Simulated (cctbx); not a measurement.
# What bonding does to the structure factors of ScS

ScS, cubic, space group Fm3̄m (No. 225); a = 5.215 Å. Static structure factors of the conventional cell, from a density by PBE in GPAW (a 450 eV cutoff and 6 × 6 × 6 k-points), are set against those of free spherical atoms at the same places. The geometry is the one relaxed with PBE. The right panel gives the relative changes of the structure factors for X-rays and for electrons, without the weakest reflections.

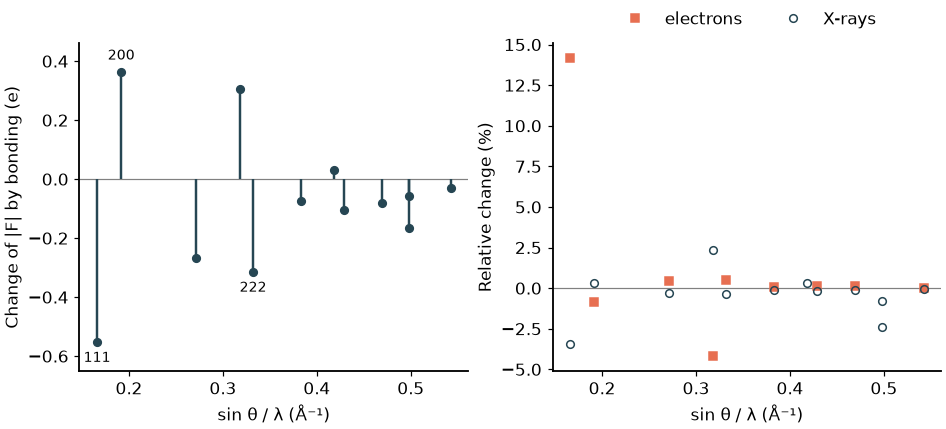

Among the reflections shown the largest change is on 111: |F| goes from 16.09 to 15.54 e, a change of −3.4 %. Electrons feel the nuclei and the electrons together, and at low angles the two nearly cancel, so the same change of density weighs more: for electrons the structure factor of 111 changes by 14.1 %, for X-rays by −3.4 %.

| reflection | d (Å) | free atoms (e) | crystal (e) | change (e) |
| --- | --- | --- | --- | --- |
| 111 | 3.011 | 16.09 | 15.54 | −0.553 |
| 200 | 2.607 | 106.78 | 107.15 | 0.363 |
| 220 | 1.844 | 90.75 | 90.49 | −0.268 |
| 311 | 1.572 | 12.80 | 13.10 | 0.304 |
| 222 | 1.505 | 81.03 | 80.71 | −0.315 |
| 400 | 1.304 | 74.30 | 74.22 | −0.074 |
| 331 | 1.196 | 8.96 | 8.98 | 0.030 |
| 420 | 1.166 | 69.30 | 69.19 | −0.105 |

Unless a measurement is named, the values are calculated.

Wall times in the study that this comes from, which may hold more runs than are used here (ScS), on shared hosts:

| program | run | level | atoms | k-mesh | cutoff | hardware | wall time |
| --- | --- | --- | --- | --- | --- | --- | --- |
| GPAW | SCF and density | PBE | 2 | 6×6×6 | 450 eV | 4 MPI ranks of Arm Neoverse N1 | 8.2 s |
| cctbx | structure factors | – | – | – | – | 1 thread of Arm Neoverse N1 | 0.4 s |

Each time is that of one step. Some steps read the files of earlier runs, which need not all be listed here.
